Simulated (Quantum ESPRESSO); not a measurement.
# From contact to tunnelling: MgO(001) barriers between TiN(100) leads, part 3 of 5

Wanted: T at the Fermi level along a series, and its decay constant, for MgO(001) barriers between TiN(100) leads.

Quantum ESPRESSO 7.5; plane-wave DFT, PBE, PseudoDojo norm-conserving pseudopotentials.

So far. Step 2 (Self-consistent run, 1 layer): The run needed 25 iterations to bring the estimated error under 1e-07 Ry; the largest force on any atom, held or free, is 1.62 eV/Å. Step 3 (Transmission with pwcond.x, 1 layer): The run is unpolarised; a magnetic state was not tried, may lie lower and would change T.

## 4. Ground state, 2 layers

System of this step: 2 layers of MgO(001) between TiN(100) leads. The cell holds 28 atoms: 12 Ti, 12 N, 2 Mg and 2 O. Cell: a = 3.005 Å, b = 3.005 Å, c = 29.780 Å, α = 90.0°, β = 90.0°, γ = 90.0°. It derives from MgO. Regions: left lead, 12 atoms (6 Ti and 6 N); channel, 4 atoms (2 Mg and 2 O); right lead, 12 atoms (6 Ti and 6 N). The structure is stacked along c, and the current runs across the ab planes.

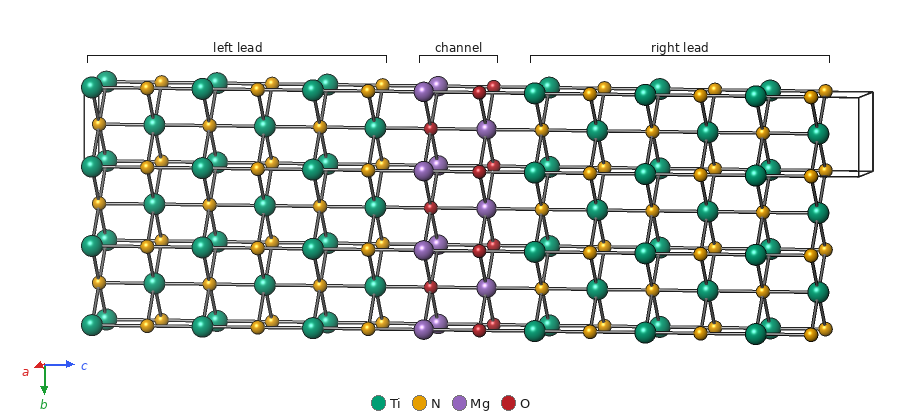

The cell of this step (titanium teal, nitrogen orange, magnesium purple, oxygen red). 1×3×1 cells are drawn. Some periodic images of atoms are drawn too.

j1.scf.in

```
&control
  prefix = 'j1.scf'
  outdir = './out'
  pseudo_dir = './pseudo'
  calculation = 'scf'
  tprnfor = .true.
/
&system
  ibrav = 0
  nat = 28
  ntyp = 4
  ecutwfc = 76
  ecutrho = 304
  occupations = 'smearing'
  smearing = 'mv'
  degauss = 0.01
/
&electrons
  conv_thr = 1e-07
  mixing_beta = 0.25
  electron_maxstep = 120
  mixing_mode = 'local-TF'
/
ATOMIC_SPECIES
  Ti  47.8670  Ti.dojo-sr-pbe-0.4.1-standard.upf
  N   14.0070  N.dojo-sr-pbe-0.4.1-standard.upf
  Mg  24.3050  Mg.dojo-sr-pbe-0.4.1-standard.upf
  O   15.9990  O.dojo-sr-pbe-0.4.1-standard.upf
CELL_PARAMETERS angstrom
  3.00520382004283 0.00000000000000 0.00000000000000
  0.00000000000000 3.00520382004283 0.00000000000000
  0.00000000000000 0.00000000000000 29.78007064359862
ATOMIC_POSITIONS crystal
  Ti  0.000000000000 0.000000000000 0.000000000000
  N   0.500000000000 0.500000000000 0.000000000000
  Ti  0.500000000000 0.500000000000 0.071356445907
  N   0.000000000000 0.000000000000 0.071356445907
  Ti  0.000000000000 0.000000000000 0.142712891815
  N   0.500000000000 0.500000000000 0.142712891815
  Ti  0.500000000000 0.500000000000 0.214069337722
  N   0.000000000000 0.000000000000 0.214069337722
  Ti  0.000000000000 0.000000000000 0.285425783630
  N   0.500000000000 0.500000000000 0.285425783630
  Ti  0.500000000000 0.500000000000 0.356782229537
  N   0.000000000000 0.000000000000 0.356782229537
  Mg  0.000000000000 0.000000000000 0.428391114769
  O   0.500000000000 0.500000000000 0.428391114769
  Mg  0.500000000000 0.500000000000 0.500252439324
  O   0.000000000000 0.000000000000 0.500252439324
  Ti  0.000000000000 0.000000000000 0.571861324555
  N   0.500000000000 0.500000000000 0.571861324555
  Ti  0.500000000000 0.500000000000 0.643217770463
  N   0.000000000000 0.000000000000 0.643217770463
  Ti  0.000000000000 0.000000000000 0.714574216370
  N   0.500000000000 0.500000000000 0.714574216370
  Ti  0.500000000000 0.500000000000 0.785930662278
  N   0.000000000000 0.000000000000 0.785930662278
  Ti  0.000000000000 0.000000000000 0.857287108185
  N   0.500000000000 0.500000000000 0.857287108185
  Ti  0.500000000000 0.500000000000 0.928643554093
  N   0.000000000000 0.000000000000 0.928643554093
K_POINTS automatic
  8 8 1 0 0 0
```

The run is started by

```bash
> OMP_NUM_THREADS=1 mpirun -n 8 pw.x -nk 4 -in j1.scf.in > j1.scf.out
```

Output:

```text
[banner, memory and clock lines left out]
Program PWSCF v.7.5 starts
[...]
Message from routine setup:
[...]
number of electrons       =       236.00
     number of Kohn-Sham states=          142
     kinetic-energy cutoff     =      76.0000  Ry
     charge density cutoff     =     304.0000  Ry
[...]
number of k points=    15  Marzari-Vanderbilt smearing, width (Ry)=  0.0100
[...]
Dense  grid:   162465 G-vectors     FFT dimensions: (  32,  32, 320)
[...]
Starting wfcs are  186 randomized atomic wfcs
[...]
estimated scf accuracy    <      10.25019071 Ry
[...]
estimated scf accuracy    <       5.28119423 Ry
[...]
estimated scf accuracy    <       0.70829260 Ry
[...]
estimated scf accuracy    <       0.40526680 Ry
[...]
estimated scf accuracy    <       0.42145553 Ry
[...]
estimated scf accuracy    <       0.17798721 Ry
[...]
estimated scf accuracy    <       0.14985556 Ry
[...]
estimated scf accuracy    <       0.29241653 Ry
[...]
estimated scf accuracy    <       0.06966007 Ry
[...]
estimated scf accuracy    <       0.05555306 Ry
[...]
estimated scf accuracy    <       0.04659428 Ry
[...]
estimated scf accuracy    <       0.00652736 Ry
[...]
estimated scf accuracy    <       0.00081617 Ry
[...]
estimated scf accuracy    <       0.00028902 Ry
[...]
estimated scf accuracy    <       0.00010598 Ry
[...]
estimated scf accuracy    <       0.00002866 Ry
[...]
estimated scf accuracy    <       0.00002431 Ry
[...]
estimated scf accuracy    <       0.00000967 Ry
[...]
estimated scf accuracy    <       0.00000557 Ry
[...]
estimated scf accuracy    <       0.00000034 Ry
[...]
estimated scf accuracy    <       0.00000332 Ry
[...]
the Fermi energy is    16.3201 ev
!    total energy              =   -1980.71869109 Ry
     estimated scf accuracy    <       0.00000004 Ry
     smearing contrib. (-TS)   =      -0.00060289 Ry
     internal energy E=F+TS    =   -1980.71808820 Ry
[...]
one-electron contribution =    -478.68717272 Ry
     hartree contribution      =     364.67274138 Ry
     xc contribution           =    -333.28799839 Ry
     ewald contribution        =   -1533.41565848 Ry
     convergence has been achieved in  22 iterations
[...]
Total force =     0.116648     Total SCF correction =     0.000505
[...]
```

It took 9.5 min on 8 MPI ranks of Arm Neoverse N1, shared host; peak memory 2.8 GiB; 76 min of CPU time.

Numbers from this step:

* free energy: -26949.0507 eV
* Fermi energy: 16.32 eV

## 5. The open system, 2 layers

j1.cond.in

```
&inputcond
  outdir = './out'
  prefixt = 'j1.scf'
  tran_file = 'j1.cond.dat'
  bdl = 1.4142135624
  bds = 9.9095011265
  ikind = 1
  ewind = 4.0
  epsproj = 1e-05
  nz1 = 7
  energy0 = 0.4
  denergy = -0.4
/
15
  0.00000000 0.00000000 0.01562500
  0.00000000 0.12500000 0.06250000
  0.00000000 0.25000000 0.06250000
  0.00000000 0.37500000 0.06250000
  0.00000000 0.50000000 0.03125000
  0.12500000 0.12500000 0.06250000
  0.12500000 0.25000000 0.12500000
  0.12500000 0.37500000 0.12500000
  0.12500000 0.50000000 0.06250000
  0.25000000 0.25000000 0.06250000
  0.25000000 0.37500000 0.12500000
  0.25000000 0.50000000 0.06250000
  0.37500000 0.37500000 0.06250000
  0.37500000 0.50000000 0.06250000
  0.50000000 0.50000000 0.01562500
3
```

The run is started by

```bash
> OMP_NUM_THREADS=1 mpirun -n 8 pwcond.x -in j1.cond.in > j1.cond.out
```

Output:

```text
[banner, memory and clock lines left out]
Program PWCOND v.7.5 starts

          URL

     ./out/j1.scf.save/

     IMPORTANT: XC functional enforced from input :
     Exchange-correlation= PBE
                           (   1   4   3   4   0   0   0)
     Any further DFT definition will be discarded
     Please, verify this is what you really want

     Reading collected, re-writing distributed wavefunctions

===== INPUT FILE containing all the regions =====

     GEOMETRY:

     lattice parameter (alat)  =       5.6790  a.u.
[...]
T_tot    -0.40000      0.14303E-01

Note: The following floating-point exceptions are signalling: IEEE_UNDERFLOW_FLAG
Note: The following floating-point exceptions are signalling: IEEE_UNDERFLOW_FLAG
Note: The following floating-point exceptions are signalling: IEEE_UNDERFLOW_FLAG
Note: The following floating-point exceptions are signalling: IEEE_UNDERFLOW_FLAG
Note: The following floating-point exceptions are signalling: IEEE_UNDERFLOW_FLAG
Note: The following floating-point exceptions are signalling: IEEE_UNDERFLOW_FLAG
Note: The following floating-point exceptions are signalling: IEEE_UNDERFLOW_FLAG
Note: The following floating-point exceptions are signalling: IEEE_UNDERFLOW_FLAG
```

It took 2.1 min on 8 MPI ranks; peak memory 0.59 GiB.

Numbers from this step:

```
transmission at the Fermi level, one spin : 0.01552
conductance                               : 0.01552 G₀
```

Per spin; mean over the k mesh across the current. The transmission, zone mean by energy, zero at the Fermi level:

```
energy (eV)  transmission, zone mean
     -0.400                  0.00715
      0.000                   0.0155
      0.400                   0.0716
```

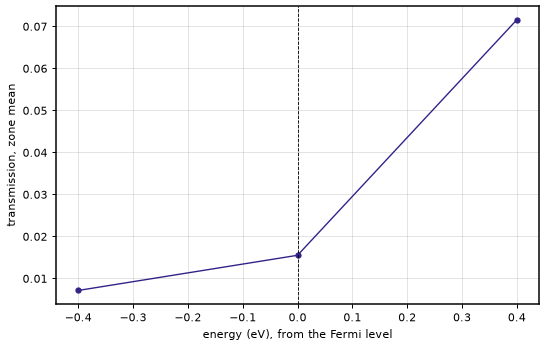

Transmission, zone mean against energy.

The run is unpolarised; a magnetic state was not tried, may lie lower and would change T.

T goes from 0.235 to 0.0155, a factor of 15.

## 6. Self-consistent run, 3 layers

System of this step: 3 layers of MgO(001) between TiN(100) leads. The cell holds 32 atoms: 13 Ti, 13 N, 3 Mg and 3 O. Its edges and angles: a = 3.005 Å, b = 3.005 Å, c = 34.045 Å, α = 90.0°, β = 90.0°, γ = 90.0°. It derives from MgO. Regions: left lead, 12 atoms (6 Ti and 6 N); channel, 8 atoms (3 Mg, 3 O, 1 Ti and 1 N); right lead, 12 atoms (6 Ti and 6 N). The structure is stacked along c, and the current runs across the ab planes.

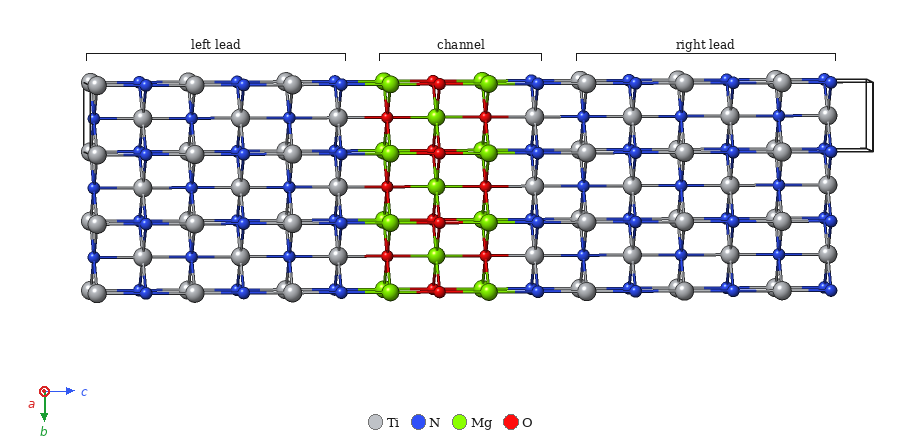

The cell of this step (titanium light grey, nitrogen blue, magnesium green, oxygen red). 1×3×1 cells are drawn. Some periodic images of atoms are drawn too.

j2.scf.in

```
&control
  prefix = 'j2.scf'
  outdir = './out'
  pseudo_dir = './pseudo'
  calculation = 'scf'
  tprnfor = .true.
/
&system
  ibrav = 0
  nat = 32
  ntyp = 4
  ecutwfc = 76
  ecutrho = 304
  occupations = 'smearing'
  smearing = 'mv'
  degauss = 0.01
/
&electrons
  conv_thr = 1e-07
  mixing_beta = 0.25
  electron_maxstep = 120
  mixing_mode = 'local-TF'
/
ATOMIC_SPECIES
  Ti  47.8670  Ti.dojo-sr-pbe-0.4.1-standard.upf
  N   14.0070  N.dojo-sr-pbe-0.4.1-standard.upf
  Mg  24.3050  Mg.dojo-sr-pbe-0.4.1-standard.upf
  O   15.9990  O.dojo-sr-pbe-0.4.1-standard.upf
CELL_PARAMETERS angstrom
  3.00520382004283 0.00000000000000 0.00000000000000
  0.00000000000000 3.00520382004283 0.00000000000000
  0.00000000000000 0.00000000000000 34.04510596539792
ATOMIC_POSITIONS crystal
  Ti  0.000000000000 0.000000000000 0.000000000000
  N   0.500000000000 0.500000000000 0.000000000000
  Ti  0.500000000000 0.500000000000 0.062417194476
  N   0.000000000000 0.000000000000 0.062417194476
  Ti  0.000000000000 0.000000000000 0.124834388952
  N   0.500000000000 0.500000000000 0.124834388952
  Ti  0.500000000000 0.500000000000 0.187251583428
  N   0.000000000000 0.000000000000 0.187251583428
  Ti  0.000000000000 0.000000000000 0.249668777904
  N   0.500000000000 0.500000000000 0.249668777904
  Ti  0.500000000000 0.500000000000 0.312085972380
  N   0.000000000000 0.000000000000 0.312085972380
  Mg  0.000000000000 0.000000000000 0.374723981587
  O   0.500000000000 0.500000000000 0.374723981587
  Mg  0.500000000000 0.500000000000 0.437582805524
  O   0.000000000000 0.000000000000 0.437582805524
  Mg  0.000000000000 0.000000000000 0.500441629461
  O   0.500000000000 0.500000000000 0.500441629461
  Ti  0.500000000000 0.500000000000 0.563079638668
  N   0.000000000000 0.000000000000 0.563079638668
  Ti  0.000000000000 0.000000000000 0.625496833144
  N   0.500000000000 0.500000000000 0.625496833144
  Ti  0.500000000000 0.500000000000 0.687914027620
  N   0.000000000000 0.000000000000 0.687914027620
  Ti  0.000000000000 0.000000000000 0.750331222096
  N   0.500000000000 0.500000000000 0.750331222096
  Ti  0.500000000000 0.500000000000 0.812748416572
  N   0.000000000000 0.000000000000 0.812748416572
  Ti  0.000000000000 0.000000000000 0.875165611048
  N   0.500000000000 0.500000000000 0.875165611048
  Ti  0.500000000000 0.500000000000 0.937582805524
  N   0.000000000000 0.000000000000 0.937582805524
K_POINTS automatic
  8 8 1 0 0 0
```

The run is started by

```bash
> OMP_NUM_THREADS=1 mpirun -n 8 pw.x -nk 4 -in j2.scf.in > j2.scf.out
```

Output:

```text
[banner, memory and clock lines left out]
Program PWSCF v.7.5 starts
[...]
Message from routine setup:
[...]
number of electrons       =       269.00
     number of Kohn-Sham states=          162
     kinetic-energy cutoff     =      76.0000  Ry
     charge density cutoff     =     304.0000  Ry
[...]
number of k points=    15  Marzari-Vanderbilt smearing, width (Ry)=  0.0100
[...]
Dense  grid:   185733 G-vectors     FFT dimensions: (  32,  32, 360)
[...]
Starting wfcs are  209 randomized atomic wfcs
[...]
estimated scf accuracy    <      11.81235084 Ry
[...]
estimated scf accuracy    <       6.01710664 Ry
[...]
estimated scf accuracy    <       0.73527236 Ry
[...]
estimated scf accuracy    <       0.51858939 Ry
[...]
estimated scf accuracy    <       0.54478935 Ry
[...]
estimated scf accuracy    <       0.27488989 Ry
[...]
estimated scf accuracy    <       0.23640084 Ry
[...]
estimated scf accuracy    <       0.30724898 Ry
[...]
estimated scf accuracy    <       0.07367549 Ry
[...]
estimated scf accuracy    <       0.04423901 Ry
[...]
estimated scf accuracy    <       0.02581836 Ry
[...]
estimated scf accuracy    <       0.01132004 Ry
[...]
estimated scf accuracy    <       0.00339402 Ry
[...]
estimated scf accuracy    <       0.00112989 Ry
[...]
estimated scf accuracy    <       0.00063483 Ry
[...]
estimated scf accuracy    <       0.00187849 Ry
[...]
estimated scf accuracy    <       0.00097292 Ry
[...]
estimated scf accuracy    <       0.00002991 Ry
[...]
estimated scf accuracy    <       0.00013031 Ry
[...]
estimated scf accuracy    <       0.00003119 Ry
[...]
estimated scf accuracy    <       0.00000919 Ry
[...]
estimated scf accuracy    <       0.00002688 Ry
[...]
estimated scf accuracy    <       0.00000036 Ry
[...]
the Fermi energy is    16.1085 ev
!    total energy              =   -2272.53486380 Ry
     estimated scf accuracy    <       0.00000007 Ry
     smearing contrib. (-TS)   =      -0.00181795 Ry
     internal energy E=F+TS    =   -2272.53304585 Ry
[...]
one-electron contribution =    -598.31911466 Ry
     hartree contribution      =     438.20640740 Ry
     xc contribution           =    -381.44953557 Ry
     ewald contribution        =   -1730.97080302 Ry
     convergence has been achieved in  24 iterations
[...]
Total force =     0.119070     Total SCF correction =     0.000702
[...]
```

Elapsed: 15 min, on 8 MPI ranks; peak memory 3.3 GiB; 2 h of CPU time.

Read from the output:

| Item | Value |
| --- | --- |
| free energy | -30919.4120 eV |
| Fermi energy | 16.11 eV |

## 7. The open system, 3 layers

j2.cond.in, as its differences from j1.cond.in of step 5:

```diff
@@ -2,6 +2,6 @@
   outdir = './out'
-  prefixt = 'j1.scf'
-  tran_file = 'j1.cond.dat'
+  prefixt = 'j2.scf'
+  tran_file = 'j2.cond.dat'
   bdl = 1.4142135624
-  bds = 9.9095011265
+  bds = 11.3287177871
   ikind = 1
```

The run is started by

```bash
> OMP_NUM_THREADS=1 mpirun -n 8 pwcond.x -in j2.cond.in > j2.cond.out
```

Output:

```text
[banner, memory and clock lines left out]
Program PWCOND v.7.5 starts

          URL

     ./out/j2.scf.save/

     IMPORTANT: XC functional enforced from input :
     Exchange-correlation= PBE
                           (   1   4   3   4   0   0   0)
     Any further DFT definition will be discarded
     Please, verify this is what you really want

     Reading collected, re-writing distributed wavefunctions

===== INPUT FILE containing all the regions =====

     GEOMETRY:

     lattice parameter (alat)  =       5.6790  a.u.
[...]
T_tot    -0.40000      0.72690E-03

Note: The following floating-point exceptions are signalling: IEEE_UNDERFLOW_FLAG
Note: The following floating-point exceptions are signalling: IEEE_UNDERFLOW_FLAG
Note: The following floating-point exceptions are signalling: IEEE_UNDERFLOW_FLAG
Note: The following floating-point exceptions are signalling: IEEE_UNDERFLOW_FLAG
Note: The following floating-point exceptions are signalling: IEEE_UNDERFLOW_FLAG
Note: The following floating-point exceptions are signalling: IEEE_UNDERFLOW_FLAG
Note: The following floating-point exceptions are signalling: IEEE_UNDERFLOW_FLAG
Note: The following floating-point exceptions are signalling: IEEE_UNDERFLOW_FLAG
```

The job ended after 2.5 min (8 MPI ranks; peak memory 0.64 GiB).

Numbers from this step:

```
transmission at the Fermi level, one spin : 0.002636
conductance                               : 0.002636 G₀
```

Per spin; mean over the k mesh across the current. The transmission, zone mean by energy, zero at the Fermi level:

```
energy (eV)  transmission, zone mean
     -0.400                   3.6e-4
      0.000                  0.00264
      0.400                   0.0167
```

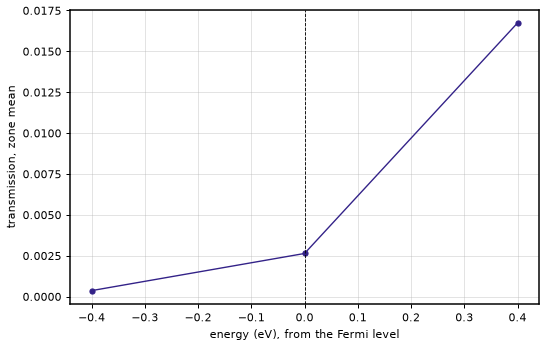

Transmission, zone mean, plotted against energy.

At 0.000 eV; k in fractions of b1, b2. Transmission by k point:

```
   k1     k2   weight         t  channels
    0      0  0.01562   8.51e-5         2
    0  0.125   0.0625    0.0355         2
    0   0.25   0.0625   3.39e-5         2
    0  0.375   0.0625         0         0
    0    0.5  0.03125         0         0
0.125  0.125   0.0625         0         0
0.125   0.25    0.125   4.05e-5         1
0.125  0.375    0.125   2.52e-4         1
0.125    0.5   0.0625         0         0
 0.25   0.25   0.0625   5.04e-4         1
 0.25  0.375    0.125   8.03e-4         2
 0.25    0.5   0.0625   3.23e-4         2
0.375  0.375   0.0625  0.001368         2
0.375    0.5   0.0625   0.00138         2
  0.5    0.5  0.01562  0.003419         2
```

The run is unpolarised; a magnetic state was not tried, may lie lower and would change T.

T goes from 0.0155 to 0.00264, a factor of 5.9.

[end of part 3 of 5]

[Logs are printed without paths, hosts, clocks, repeated set-up lines and the standing remarks that a program may print on its own settings, such as how far it seeks lower states.]

[Hosts, paths, dates, database ids (printed as entryN), source tags and the programs' standing remarks are cut or masked in the printed files.]

[Maps of the electrostatic potential energy from the unnamed code leave out the sawtooth potential of an applied field or a dipole correction, so their vacuum need not be flat; planar profiles and work functions include it.]
